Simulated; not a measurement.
## KCl (Fm-3m):S_Cl (−1), local modes and isotope shifts

Aim: the vibrational modes that S_Cl brings to KCl (Fm-3m) at charge −1. Model: a cell of 64 host atoms with 1 Cl taken out and 1 S put in, relaxed beforehand.

Method: plane-wave PAW DFT, PBE; finite-displacement force constants among the atoms nearest to a defect, the others at rest; PAW set soft_1.

## 1. Set-up

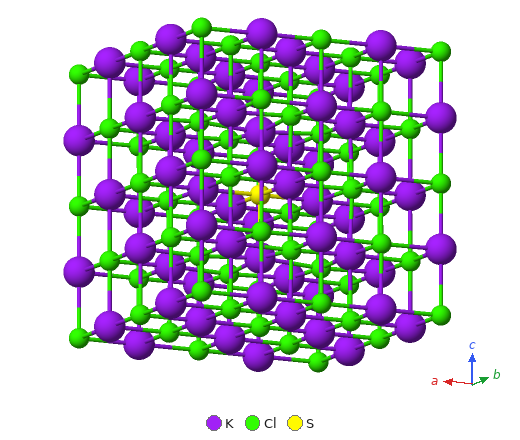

The starting structure, seen from a free direction (potassium purple, chlorine green, sulfur yellow). Some periodic images of atoms are drawn too.

The cell holds 64 atoms: 32 K, 31 Cl and 1 S. Its edges and angles: a = 12.757 Å, b = 12.757 Å, c = 12.757 Å, α = 90.0°, β = 90.0°, γ = 90.0°. It derives from KCl (space group Fm-3m). Nearest the centre at fractional (0.250, 0.500, 0.500): S31 at 0.00 Å, K27 at 3.04 Å, K25 at 3.04 Å, K12 at 3.05 Å, K28 at 3.05 Å, K57 at 3.05 Å, K19 at 3.05 Å, Cl16 at 4.59 Å. The cell carries charge −1.

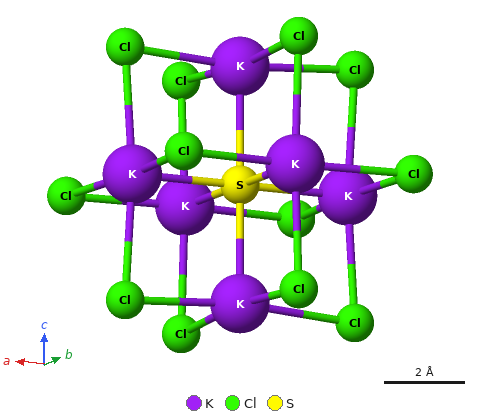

The atoms within 5 Å of the centre.

The cell's shortest repeat is 12.8 Å.

## 2. Vibrational modes, charge −1

Forces under small displacements give the force constants. A mode that lives on the defect needs only the atoms around it, at up to six displacements each.

The 7 atoms nearest to the defect's starting centre are displaced in turn, the others stay at rest.

phon.qm1/input.yaml

```yaml
crystal:
  lattice:
    - [12.75714226, 0.0, 0.0]
    - [0.0, 12.75714226, 0.0]
    - [0.0, 0.0, 12.75714226]
  atoms:
    - { symbol: K, position: [0.00088016721, -6.8448e-06, -0.00021701701] }
    - { symbol: K, position: [0.00171260364, 0.25161873618, 0.25134043223] }
    - { symbol: K, position: [0.25010613496, -2.08939e-05, 0.25123627744] }
    - { symbol: K, position: [0.25010693993, 0.25153581588, -0.00026607543] }
    - { symbol: Cl, position: [-0.00085170875, -2.526e-06, 0.24878076722] }
    - { symbol: Cl, position: [-0.00084169811, 0.24906792711, -0.00027495254] }
    - { symbol: Cl, position: [0.25011850594, 4.06273e-06, -0.00022825237] }
    - { symbol: Cl, position: [0.25007888397, 0.24543160862, 0.24515008483] }
    - { symbol: K, position: [0.00164941196, 5.618486e-05, 0.49975941677] }
    - { symbol: K, position: [0.0016816219, 0.25165826047, 0.74814036752] }
    - { symbol: K, position: [0.25007012119, 3.478335e-05, 0.74824442342] }
    - { symbol: K, position: [0.25008689171, 0.26125976261, 0.4997538617] }
    - { symbol: Cl, position: [-0.00081972511, 5.963823e-05, 0.75070815178] }
    - { symbol: Cl, position: [-0.00456079348, 0.24541856227, 0.49971757892] }
    - { symbol: Cl, position: [0.25008438488, 5.67502e-06, 0.49971061192] }
    - { symbol: Cl, position: [0.25006140065, 0.24540988071, 0.75429668755] }
    - { symbol: K, position: [0.00163127494, 0.50005793548, -0.00022841615] }
    - { symbol: K, position: [0.00166633381, 0.74840595482, 0.2514227417] }
    - { symbol: K, position: [0.25010565018, 0.50003647353, 0.26107174855] }
    - { symbol: K, position: [0.25011128239, 0.74849568788, -0.00024129876] }
    - { symbol: Cl, position: [-0.00449434603, 0.50001563359, 0.24518402205] }
    - { symbol: Cl, position: [-0.00085051512, 0.75094674829, -0.00027303503] }
    - { symbol: Cl, position: [0.25009880759, 0.50001274155, -0.00022944612] }
    - { symbol: Cl, position: [0.25010708464, 0.75454361495, 0.24514390891] }
    - { symbol: K, position: [0.01135550536, 0.49999619035, 0.49973382031] }
    - { symbol: K, position: [0.00169147651, 0.74840118103, 0.74812496071] }
    - { symbol: K, position: [0.25007737718, 0.50001203611, 0.73851889921] }
    - { symbol: K, position: [0.25008083764, 0.73874752069, 0.49982092956] }
    - { symbol: Cl, position: [-0.004536161, 0.49998228647, 0.75436034803] }
    - { symbol: Cl, position: [-0.00452434125, 0.75464435602, 0.49976166248] }
    - { symbol: S, position: [0.25005627011, 0.50000730367, 0.49979877669] }
    - { symbol: Cl, position: [0.25007466317, 0.7546231149, 0.75431349813] }
    - { symbol: K, position: [0.49933097337, 3.715371e-05, -0.00025015891] }
    - { symbol: K, position: [0.49844265888, 0.25164676882, 0.25135937343] }
    - { symbol: K, position: [0.75004484925, 5.735674e-05, 0.25061085086] }
    - { symbol: K, position: [0.75010928694, 0.25081785809, -0.00024631229] }
    - { symbol: Cl, position: [0.50103913579, -1.222836e-05, 0.24881169883] }
    - { symbol: Cl, position: [0.50100699174, 0.24904989727, -0.00024507328] }
    - { symbol: Cl, position: [0.75007278139, 4.696952e-05, -0.00024356083] }
    - { symbol: Cl, position: [0.75005842458, 0.24907646979, 0.24879872572] }
    - { symbol: K, position: [0.49857421691, -1.48307e-05, 0.49976309885] }
    - { symbol: K, position: [0.49844398186, 0.25161638513, 0.74810731729] }
    - { symbol: K, position: [0.75007477634, 5.644216e-05, 0.74897150372] }
    - { symbol: K, position: [0.75006322133, 0.25155987583, 0.49974860845] }
    - { symbol: Cl, position: [0.50103676968, 2.966147e-05, 0.75066841933] }
    - { symbol: Cl, position: [0.5046450553, 0.24544712526, 0.49971984619] }
    - { symbol: Cl, position: [0.75005706471, 2.51291e-05, 0.49978781703] }
    - { symbol: Cl, position: [0.75003159681, 0.24906656038, 0.75071977704] }
    - { symbol: K, position: [0.49857346215, 0.50003057461, -0.00018826205] }
    - { symbol: K, position: [0.49850193886, 0.74840712805, 0.2513408531] }
    - { symbol: K, position: [0.75009615887, 0.50004009499, 0.25135198129] }
    - { symbol: K, position: [0.75013207984, 0.74923786492, -0.00022324933] }
    - { symbol: Cl, position: [0.50467229619, 0.50003613793, 0.24518631018] }
    - { symbol: Cl, position: [0.50103993485, 0.75095712201, -0.00026672847] }
    - { symbol: Cl, position: [0.75008809521, 0.50005190891, -0.00018679992] }
    - { symbol: Cl, position: [0.75009403908, 0.75097596045, 0.24884057026] }
    - { symbol: K, position: [0.488768978, 0.50003010397, 0.49980723872] }
    - { symbol: K, position: [0.49848327032, 0.74837963352, 0.74818270889] }
    - { symbol: K, position: [0.75007371154, 0.50000377332, 0.74823503819] }
    - { symbol: K, position: [0.75008689038, 0.74849500326, 0.49981699204] }
    - { symbol: Cl, position: [0.50465318497, 0.49999412851, 0.7543587839] }
    - { symbol: Cl, position: [0.50469535156, 0.75457252928, 0.49978235944] }
    - { symbol: Cl, position: [0.7501494867, 0.50002748856, 0.49980660834] }
    - { symbol: Cl, position: [0.75008593508, 0.750983245, 0.75073816526] }
  host:
    repeats: [2, 2, 2]
    atoms:
      - { symbol: K, position: [0.0, 0.0, 0.0] }
      - { symbol: K, position: [0.0, 0.5, 0.5] }
      # ... 6 more atoms of the perfect host
total_charge: -1
basis:
  ecutwfc: 420
  xc_grid: 2
hamiltonian:
  xc: pbe
  pseudopotentials: { kind: paw, paw: { folder: soft_1 } }
kpoints:
  mp_grid: { grid: [1, 1, 1] }
scf:
  occupations: { method: fermi_dirac, width: 0.01 }
  max_iter: 60
output: {}
checkpoint:
  read: "../qm1.relax_smeared.run"
  write: "../phon.qm1.run"
  compress: false
  write_wavefunctions: false
  write_every: 100000
phonons:
  supercell: [1, 1, 1]
  displaced_sites: [11, 18, 24, 26, 27, 30, 56]
```

On the command line:

```bash
$ dft run input.yaml --threads 4 --pin off --max-ram 7536MiB --backend cpu --events-out ev --progress --plain --runs-dir out
```

Numbers of over 12 decimals in the logs are rounded to 6 here.

Output:

```text
[... repeated set-up lines and file paths are left out, and long positions are rounded to six places ...]
Engine: dft, aarch64-unknown-linux-gnu
Pseudopotentials: kind: paw
Pseudopotential: K, paw, valence charge 9, recommended cutoff 420 eV (normal), soft_1/K.paw
Pseudopotential: Cl, paw, valence charge 7, recommended cutoff 420 eV (normal), soft_1/Cl.paw
Pseudopotential: S, paw, valence charge 6, recommended cutoff 420 eV (normal), soft_1/S.paw
Functional definition: PBE
  parameter kappa = 0.804
  parameter beta = 0.066725
  exchange = pbe_x(kappa = kappa, mu = beta*pi^2/3)
  correlation = pbe_c(beta = beta)
Crystal: 64 atoms, lattice volume = 2076.157 Å³
Basis set: ecut = 420 eV, 40651 PW (Γ), exchange–correlation on 180×180×180 points (8 copies of the dense FFT grid, shifted against one another)
Bands: 320, of which v1, the nominal top of the filled ones, is band 256 counted from 1 (255 counted from 0)
Symmetry: 1 space group operations
k-points: 1
Non-local potential: K, projectors of the file, l = 0: 3, l = 1: 2, l = 2: 2
Non-local potential: Cl, projectors of the file, l = 0: 2, l = 1: 2, l = 2: 1
Non-local potential: S, projectors of the file, l = 0: 2, l = 1: 2, l = 2: 1
PAW form: soft (Blöchl's): semilocal exchange-correlation on the pseudo side does not see the compensation charge
PAW one-centre angular grid: K, 110 points (default); XC on 64 Gauss nodes
PAW one-centre angular grid: Cl, 110 points (default); XC on 64 Gauss nodes
PAW one-centre angular grid: S, 110 points (default); XC on 64 Gauss nodes
Initial density: read from a saved state, or passed on in memory by an earlier SCF of this step, an earlier step, the calling program or the single point that the run made first
Stability of the state it starts from, as read at its close in the unpolarized treatment: not read negative (Ritz values of 1 − χ₀K, real part plus size of imaginary part, from 1.1 to 1.8, by its mixing steps under no symmetry)
Initial wavefunctions: those read from a saved state, or passed on in memory by an earlier step or the calling program
Functional: x = pbe(κ = 0.804, μ = 0.219515), c = pbe(β = 0.066725)
iter 1 solved again at ethr=5.05e-12 eV; its pass at ethr=3.10e-3 eV (dr2=2.59e-8 eV) is discarded
SCF iter   1: F=—  HF=-83695.566736 eV  |F-HF|=—  |Δ(HF+E_count)|=         —  Δρ=8.87e-7  dr2=2.59e-8  ethr=5.05e-12  ⟨swp⟩=3.0  Hψ=890  notcnv=0
preconditioner: auto → Resta (q_TF=auto, 2.161 Å⁻¹)  ε∞=2.5  [insulator: Δε(μ)=2.307 eV  Ē_g=14.030 eV  σ=0.010 eV  W_gap=1.00  n_scr=364 (ndim 8)  ℏωp=17.2 eV  f_vac=0.096  D(μ)=0.00/eV (n_scr^D=0)  ε∞_Penn≈2.5]
SCF iter   2: F=—  HF=-83695.566736 eV  |F-HF|=—  |Δ(HF+E_count)|=   1.89e-9  Δρ=3.24e-7  dr2=4.47e-9  ethr=5.05e-12  ⟨swp⟩=2.0  Hψ=417  notcnv=0
SCF iter   3: F=—  HF=-83695.566736 eV  |F-HF|=—  |Δ(HF+E_count)|=   2.42e-9  Δρ=1.27e-7  dr2=7.94e-10  ethr=1.00e-12  ⟨swp⟩=2.0  Hψ=416  notcnv=0
SCF iter   4: F=-83695.566736 eV  HF=-83695.566736 eV  |F-HF|=1.46e-11  |Δ(HF+E_count)|=  7.28e-10  Δρ=4.12e-8  dr2=4.96e-11  ethr=1.00e-12  ⟨swp⟩=4.0  Hψ=1152  notcnv=0
SCF 1 converged in 4 iterations: F = -83695.566736 eV  dr2 = 4.96e-11
[...]
eigensolver tolerance schedule calibrated: the retry pair's looser diagonalisation under-reported the residual by θ = 0.81 (0.12/decade); [...]
[...]
SCF 2 converged in 7 iterations: F = -83695.566727 eV  dr2 = 5.18e-12
[...]
SCF 3 converged in 10 iterations: F = -83695.566731 eV  dr2 = 1.85e-12
[...]
eigensolver tolerance schedule calibrated: the retry pair's looser diagonalisation under-reported the residual by θ = 0.89 (0.13/decade); [...]
[...]
SCF 4 converged in 7 iterations: F = -83695.566733 eV  dr2 = 3.08e-12
[...]
SCF 5 converged in 10 iterations: F = -83695.566731 eV  dr2 = 1.87e-12
[...]
eigensolver tolerance schedule calibrated: the retry pair's looser diagonalisation under-reported the residual by θ = 0.82 (0.12/decade); [...]
[...]
eigensolver tolerance schedule calibrated: the retry pair's looser diagonalisation under-reported the residual by θ = 0.82 (0.12/decade); [...]
[...]
SCF 39 converged in 10 iterations: F = -83695.566726 eV  dr2 = 1.34e-12
[...]
eigensolver tolerance schedule calibrated: the retry pair's looser diagonalisation under-reported the residual by θ = 0.89 (0.13/decade); [...]
[...]
SCF 40 converged in 7 iterations: F = -83695.566732 eV  dr2 = 2.81e-12
[...]
SCF 41 converged in 10 iterations: F = -83695.566732 eV  dr2 = 1.57e-12
[...]
eigensolver tolerance schedule calibrated: the retry pair's looser diagonalisation under-reported the residual by θ = 0.89 (0.13/decade); [...]
[...]
SCF 42 converged in 7 iterations: F = -83695.566731 eV  dr2 = 3.05e-12
[...]
SCF 43 converged in 10 iterations: F = -83695.566733 eV  dr2 = 1.79e-12
SCF converged after 4 iterations
Free energy (F): -83695.566736 eV
Harris-Foulkes:  -83695.566736 eV  (|F-HF|=1.46e-11)
Internal energy: -83695.566736 eV  (E = F + TS)
E sigma→0 (E₀):  -83695.566736 eV
Fermi energy:    4.463819 eV
--- Per-component energies (eV) ---
  E_band       = -4347.176679
  E_kinetic    = 13027.694999
  E_local      = -27046.384435  (includes V_loc(G=0)·N_el)
  E_nonlocal   = 1406.897794
  E_hartree    = 9168.759332
  E_xc         = -7790.298128
  E_vxc        = -9032.102698  (∫ρ·V_xc dr)
  E_paw        = -46070.542070  (= ΣΔE_a)
  E_vpaw       = -1040.804248  (= ΣTr[D̂ρ^β])
  E_aug_tail   = 0.003224  (compensation charges beyond the density's cutoff)
  E_ewald      = -26391.697451
  E_smearing   = -0.000000  (= −TS)
  E_closure    = -0.000000  (closes the sum)
  E_deformation_potential = -9.528975  (in the stress; not in F)
  Σ components = -83695.566736   (vs F -83695.566736, Δ=0.00e0)
--- Forces (eV/Å), atoms counted from 1 ---
  atom   1  K      0.00092337     0.00041137    -0.00070357
  atom   2  K     -0.00061742    -0.00016354    -0.00036021
  [... 9 atoms left out ...]
  atom  12  K     -0.00043831     0.00004982    -0.00030818
  [... 3 atoms left out ...]
  atom  16  Cl     0.00021685     0.00025226     0.00073404
  [... 2 atoms left out ...]
  atom  19  K     -0.00033542    -0.00038222    -0.00085078
  [... 5 atoms left out ...]
  atom  25  K     -0.00071684     0.00024711     0.00058477
  [... 1 atom left out ...]
  atom  27  K     -0.00027021    -0.00009056     0.00039155
  atom  28  K      0.00009246     0.00029306    -0.00113041
  atom  29  Cl     0.00034800     0.00088276    -0.00005009
  [... 1 atom left out ...]
  atom  31  S      0.00037514    -0.00001138    -0.00019602
  atom  32  Cl     0.00020074    -0.00011955     0.00095650
  [... 24 atoms left out ...]
  atom  57  K      0.00110288    -0.00015952    -0.00053424
  [... 7 atoms left out ...]
  max |Σ_I F_I| component: 4.93e-6 eV/Å
--- Band table (eV) ---
  k-point 0: bands = ["-26.8522", "-26.8494", "-26.8493", "-26.8492", [... 312 left out ...] "8.9151", "8.9152", "8.9764", "9.0593"]
--- Phonons: 42 displaced members + reference (amplitude 0.0025 Å, Σ member SCF iterations 357) ---
  symmetry images taken by strict's conditions (phonons.symmetry_images: auto; settled by no image being taken that strict refuses)
  force constants formed among 7 of 64 sites (K 11, K 18, K 24, K 26, K 27, S 30, K 56); the other 57 at rest. The modes move the named sites alone.
  the frequencies, the zero-point energy and the sums are of the block with the acoustic sum rule laid on its rows. Row sums over every site: 3.3e-4 eV/Å² at the most
  transpose residual: 6.8e-5 eV/Å²
  largest component of a force at the reference: 1.1e-3 eV/Å on a named site, 1.2e-3 eV/Å on a site at rest
  frequencies among the named sites at Γ of the cell (cm⁻¹): 72.78 72.80 72.80 85.25 85.27 85.30 95.31 95.33 95.34 110.14 110.16 110.16 111.55 111.57 111.59 121.73 121.77 149.21 194.95 195.05 195.12
  unstable modes among the named sites: 0
  frequencies as built, with no sum rule (cm⁻¹): 72.78 72.80 72.81 85.26 85.28 85.31 95.32 95.34 95.35 110.15 110.16 110.17 111.56 111.58 111.59 121.73 121.77 149.22 194.95 195.05 195.12
  zero-point energy: 0.148979 eV/cell   skipped modes (ω ≤ 0): 0
  not written: the harmonic force-constant file, the file of eigenvectors (these modes' are written with the force constants), the density of states and the dispersion, which are of every site
```

Elapsed: 13 min, on 4 threads of Arm Neoverse V1, shared host; peak memory 2.3 GiB; 51 min of CPU time.

The column dr2 measures how far the density is from self-consistency, as an energy; F and HF (Harris–Foulkes) agree once it is small.

Frequencies (cm⁻¹): 73, 73, 73, 85, 85, 85, 95, 95, 95, 110, 110, 110, 112, 112, 112, 122, 122, 149, 195, 195, 195.

The highest modes, neighbours within 0.3 cm⁻¹ together, with the atoms that hold the largest share of the mass-weighted motion:

```
mode (cm⁻¹)  modes  mostly on  share
        195      3        S31   0.76
        149      1  6 K atoms   1.00
        122      2  6 K atoms   1.00
        112      3  6 K atoms   1.00
        110      3  6 K atoms   0.97
```

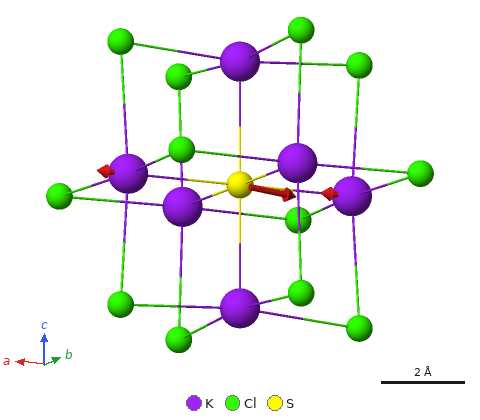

Displacements in the mode at 195 cm⁻¹; arrows are exaggerated.

The same force constants with one atom's mass changed (harmonic; one of equivalent atoms and modes; a selection: the three modes with most weight on each atom were tried, and rows pass where the shift fits the atom's share).

```
atom  mass (u)  new mass (u)  mode (cm⁻¹)  with the new mass (cm⁻¹)  old over new
 S31    32.060        33.968          195                       191         1.022
```

## 3. What came out

| Item | Value |
| --- | --- |
| atoms displaced | 7 |
| highest modes | 195 (3 modes), 149, 122 (2 modes), 112 (3 modes) cm⁻¹ |
| highest mode lies on | S31, share 0.76 |

The highest mode among the displaced atoms lies at 195 cm⁻¹, with a share of 0.76 on S31. No mode lies more than 3 % above the host's highest zone-centre mode (197 cm⁻¹, from a linear-response run of the host's unit cell, which may be at another functional or a lower cutoff, so it is good to some per cent); those near or below it would mix with host modes that the held atoms shut out, so they aren't local modes for certain. In the relaxed cell the nearest neighbours of S31 are K25 at 3.05 Å, K57 at 3.05 Å and K27 at 3.05 Å. Limits: harmonic modes at zero temperature, the far atoms held, one cell of 64 atoms sampled at the zone centre, and PBE's own bond lengths, which move frequencies by a few per cent.

[Logs are printed without paths, hosts, clocks, repeated set-up lines and the standing remarks that a program may print on its own settings, such as how far it seeks lower states.]

[Hosts, paths, dates, database ids (printed as entryN), source tags and the programs' standing remarks are cut or masked in the printed files.]

[For some hosts the program warned that the k-mesh of the response run may be too coarse for force constants and the static dielectric constant; such warnings are not shown here.]
